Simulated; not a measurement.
# Short-range order in 74SiO₂–15ZnO–11Na₂O (mol %) glass

A 74SiO₂–15ZnO–11Na₂O (mol %) glass at 2.67 g/cm³. The cell comes from a melt at 4000 K, run with the pair potential of Pedone and co-workers (2006) and cooled to 300 K at 50 K/ps, and the energy was minimised. g(r) compares the number of pairs at each distance with that of a uniform spread of atoms, here smoothed by 0.09 Å. Other pairs aren't drawn.

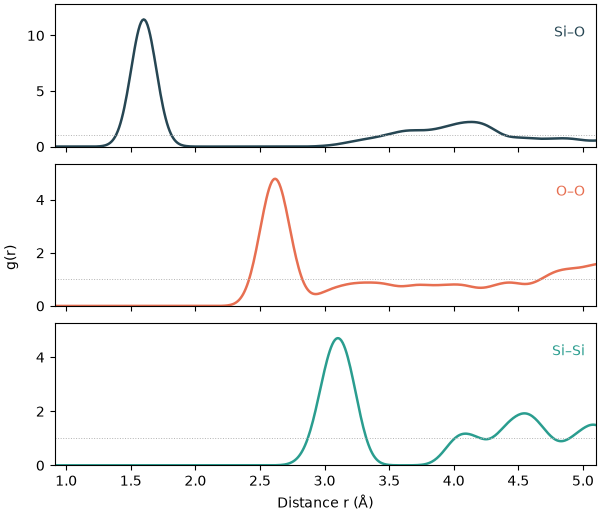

The Si–O bonds average 1.61 Å, with a spread of 0.04 Å, and no Si–O pair lies between 1.74 and 3.05 Å, so neighbours can be counted without a choice of cutoff: every Si atom has four. The first O–O peak is at 2.62 Å, 1.62 times the bond length; in a regular tetrahedron the edge is 1.63 times the distance from the centre to a corner. The curves end at 5.1 Å, half the width of the periodic box.

Values given without a source come from calculations.

Cost of the run (SCF, PBE, Na6Zn4Si20O47, 77 atoms, k-mesh 1×1×1, cutoff 420 eV): 17 s of wall time on 4 threads of Arm Neoverse V1, shared host.
